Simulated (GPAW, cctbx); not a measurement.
# Mg2As2Pb: deformation density and structure factors from DFT

Question: by how much does bonding change the X-ray structure factors of Mg2As2Pb, how firmly does DFT give the change, and what does a routine refinement make of it?

The cell comes from substitution in a known structure type and wasn't matched to any measured phase. All numbers below are calculated.

**1. Relax the structure**

The density hangs on the geometry, so cell and atoms are relaxed first, with the symmetry held. The cutoff is set higher than for the density because stress converges slowly with plane waves.

Settings: GPAW 26.7.0, PBE, 570 eV, 5×5×3 k-points (along the axes of the calculation cell), Fermi–Dirac width 0.1 eV, BFGS to 0.03 eV/Å.

```text
cell
1.0
     4.299000000    0.000000000    0.000000000
    -2.149500000    3.723043211    0.000000000
     0.000000000    0.000000000    7.112000000
Pb As Mg
1 2 2
Direct
0.000000000 0.000000000 0.000000000
0.666666667 0.333333333 0.748000000
0.333333333 0.666666667 0.252000000
0.666666667 0.333333333 0.366600000
0.333333333 0.666666667 0.633400000
```

```console
$ OMP_NUM_THREADS=1 mpirun -n 4 gpaw python run.py > gpaw.log
```

```text
BFGS:    0      -18.362665        0.902602
BFGS:    1      -18.391776        0.830363
BFGS:    2      -18.562116        0.085266
BFGS:    3      -18.564096        0.085747
...
BFGS:    7      -18.566845        0.042655
BFGS:    8      -18.566895        0.030349
BFGS:    9      -18.566910        0.025673
cell  4.4569 4.4569 7.2670  90.00 90.00 120.00
volume 125.012 A^3, largest force 0.013 eV/A, largest stress 0.16 GPa
```

After 9 steps the volume has changed by +9.8 % and the energy by -0.204 eV; the largest stress left is 0.16 GPa. It took 49 s on 4 cores of Intel(R) Xeon(R) Platinum 8488C (Sapphire Rapids) (shared host), peak memory 1.1 GiB.

Relaxed structure: P-3m1 (no. 164), a = 4.4569 Å, b = 4.4569 Å, c = 7.2670 Å, α = 90.00°, β = 90.00°, γ = 120.00°.

| atom | mult. | x | y | z |
| --- | --- | --- | --- | --- |
| Pb1 | 1 | 0 | 0 | 0 |
| As1 | 2 | 2/3 | 1/3 | 0.7403 |
| Mg1 | 2 | 2/3 | 1/3 | 0.3628 |

**2. Density and charge transfer**

X-rays see the whole electron density, so the PAW density is rebuilt with its core regions. Subtracting spherical free atoms from the same code cancels the cores and leaves the deformation density Δρ, the part due to bonding.

Settings: PBE, 450 eV, 6×6×3 k-points (along the axes of the calculation cell), Fermi–Dirac width 0.1 eV; primitive cell of 5 atoms.

```console
$ OMP_NUM_THREADS=1 mpirun -n 4 gpaw python run.py > gpaw.log
```

```text
|iter:   1|       0s |  -19.289702 | -0.02 |       |
|iter:   2|       1s |  -19.100785 | -1.90 | -1.15 |
|iter:   3|       1s |  -18.501586 | -1.42 | -1.20 |
...
|iter:   7|       4s |  -18.506948c| -5.47 | -3.43 |
|iter:   8|       4s |  -18.506952c| -6.42 | -3.84 |
|iter:   9|       5s |  -18.506952c| -7.49c| -4.61c|
```

```text
grid (48, 48, 72)  electrons 172.000  moved by bonding 1.074 e
deformation density beyond 0.5 A of the nuclei: max 0.073, min -0.053 e/A^3
atom        x       y       z   Voronoi charge  moment
Pb1    0.0000  0.0000  0.0000      0.289       0.00
As2    0.6667  0.3333  0.7403     -0.412       0.00
As3    0.3333  0.6667  0.2597     -0.412       0.00
Mg4    0.6667  0.3333  0.3628      0.267       0.00
Mg5    0.3333  0.6667  0.6372      0.267       0.00
mean inner potential of superposed free atoms 14.467 V
total magnetic moment 0.000 muB
```

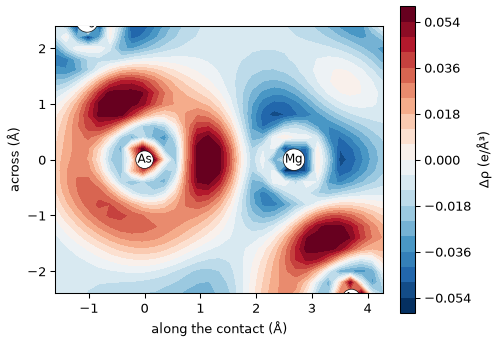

Deformation density in a plane through the shortest contact of the As atom at the origin; red gains electrons, blue loses them.

As gains most (-0.41 e) and Pb loses most (+0.29 e), which isn't the order of electronegativity: valence and coordination count too, and Voronoi cells cut space at the midplane whatever the atoms' sizes. Such charges fall far short of formal ones, since overlapping free atoms already put density on their neighbours. Along the shortest contact from the As atom at the map's origin, As–Mg at 2.68 Å, Δρ is +0.06 e/Å³ at the midpoint and highest, +0.07, 1.13 Å from As (points within 0.5 Å of a nucleus left out): a modest build-up. At the midpoints of other shortest contacts it is +0.02 (Pb–As, 3.19 Å) and 0.00 (Mg–Mg, 3.25 Å) e/Å³. Point values carry grid noise of about 0.01 e/Å³. The run needed 9 iterations, 11 s.

**3. From the density to structure factors**

The Fourier components of Δρ, added to those of the free atoms, give the static X-ray structure factors; the Mott–Bethe relation turns them into the Fourier components V of the potential that fast electrons feel.

```text
static structure factors of the conventional cell: F in electrons, V (Mott-Bethe) in volts
   h  k  l      d  |F| table  |F| free   |F| DFT   change   |V| free  |V| DFT  change %
   0  0  1  7.2670    61.351    61.247    61.212   -0.035     2.119    2.186      3.2
   1  0  0  3.8598    36.236    36.132    35.881   -0.250     0.474    0.611     28.8
   0  0  2  3.6335    14.432    14.337    13.880   -0.457     0.729    0.508    -30.4
   1  0  1  3.4088    45.269    45.226    44.827   -0.399     2.271    2.441      7.5
   1  0 -1  3.4088   118.483   118.448   118.883    0.435     6.243    6.058     -3.0
   1  0  2  2.6457    88.670    88.667    88.804    0.136     3.684    3.649     -1.0
   1  0 -2  2.6457   107.837   107.811   107.702   -0.108     5.732    5.760      0.5
   0  0  3  2.4223    93.192    93.147    93.158    0.011     4.581    4.578     -0.1
   1  1  0  2.2284   134.984   134.921   134.694   -0.227     6.751    6.793      0.6
   1  1  1  2.1305    52.915    52.924    52.926    0.002     1.567    1.567     -0.0
   1  0  3  2.0518   103.962   103.916   103.744   -0.172     4.480    4.506      0.6
   1  0 -3  2.0518     5.232     5.289     5.491    0.202     1.029    1.061      3.0
   2  0  0  1.9299    32.772    32.814    33.133    0.319     0.572    0.528     -7.6
   1  1  2  1.8996    14.555    14.617    14.896    0.279     0.236    0.273     15.6
```

The largest X-ray change is -0.46 e on 002, 3.2 % of |F|. For electrons V goes as (Z − F)/g², so a change of F counts against Z − F, which is small at low angle and wherever the atoms' terms cancel: |V| of 002 moves by -30.4 % (0.73 to 0.51 V) against -3.2 % in |F|. The last three rows still change by up to 0.32 e; the table stops while the angles are still low. The tabulated Hartree–Fock atoms differ from the free DFT atoms by up to 0.10 e, so the choice of reference atom matters too.

**4. The functional ladder**

The same geometry is run with other functionals, to see whether the bonding signal is larger than the spread between approximations. Free atoms are LDA for LDA and PBE otherwise; meta-GGAs and hybrids keep PBE cores. Any other changed setting is in the row's label.

| run | ΔF 002 (e) | ΔF 1 0 -1 (e) | ΔF 101 (e) | q(As) (e) | moved (e) | time |
| --- | --- | --- | --- | --- | --- | --- |
| PBE | -0.457 | +0.435 | -0.399 | -0.412 | 1.074 | 11 s |
| LDA | -0.439 | +0.420 | -0.393 | -0.396 | 1.030 | 11 s |
| SCAN | -0.493 | +0.522 | -0.442 | -0.458 | 1.178 | 24 s |

At the base's settings ΔF(002) spans -0.493 to -0.439 e, a spread of 12 % of the PBE value; over the three listed reflections the spread is at most 23 %, so sign and size hold across the functionals. Times are from shared hosts.

**5. What a spherical-atom refinement makes of it**

Routine crystallography fits spherical atoms. To see the bias, intensities are simulated from tabulated atoms plus the DFT change ΔF, so that bonding alone can misfit (8172 reflections of the full sphere, merged to the counts below, to 0.4 Å, 1 % proportional noise plus counting noise, assumed isotropic U as listed, Δρ smeared by the mean U) and refined with cctbx over different ranges.

| range | data | R1 | GooF | U Pb1 (true 0.0028) | U As1 (true 0.0041) | U Mg1 (true 0.0056) | largest shift (Å) | Δρ max, min (e/Å³) |
| --- | --- | --- | --- | --- | --- | --- | --- | --- |
| all data | 828 | 0.0032 | 0.98 | 0.0028 | 0.0041 | 0.0056 | 0.0005 | 0.41, -0.38 |
| low resolution, d > 0.84 | 109 | 0.0027 | 1.13 | 0.0028 | 0.0041 | 0.0056 | 0.0003 | 0.14, -0.15 |
| high order, d < 0.75 | 682 | 0.0033 | 0.96 | 0.0028 | 0.0041 | 0.0056 | 0.0007 | 0.29, -0.43 |
| occupancies free, d > 0.7 | 177 | 0.0026 | 1.04 | 0.0028 | 0.0040 | 0.0055 | 0.0001 | 0.18, -0.22 |

With all data GooF is 0.98, so at this noise the bonding hardly shows; the top residual peak lies 2.43 Å from Pb and 2.58 Å from Mg. No U is off by more than 3 s.u. at low resolution. With Pb1 held at 1 and the scale free, the other occupancies refine to As1 0.998(0.001) and Mg1 0.996(0.003), within three s.u. of full.

**6. Answer**

Bonding moves 1.07 e in the primitive cell of Mg2As2Pb and changes the structure factors of the conventional cell in the table above by at most 0.46 e (002, 3.2 %), and among reflections above 2 % of the strongest by up to 3.8 % (1 0 -3). The shortest bond, As–Mg, has Δρ = +0.06 e/Å³ at its midpoint. At the base's settings ΔF(002) spans -0.493 to -0.439 e, a spread of 12 % of the PBE value; over the three listed reflections the spread is at most 23 %, so sign and size hold across the functionals. With all data GooF is 0.98, so at this noise the bonding hardly shows. Limits: static density, frozen cores, no spin–orbit coupling.

[Outputs are excerpts: Python notices, other lines and further rows are left out; steps that failed or that the build refused (PBEsol, TPSS) are not shown.]

[Logs are printed without paths, hosts, clocks, repeated set-up lines and the standing remarks that a program may print on its own settings, such as how far it seeks lower states.]
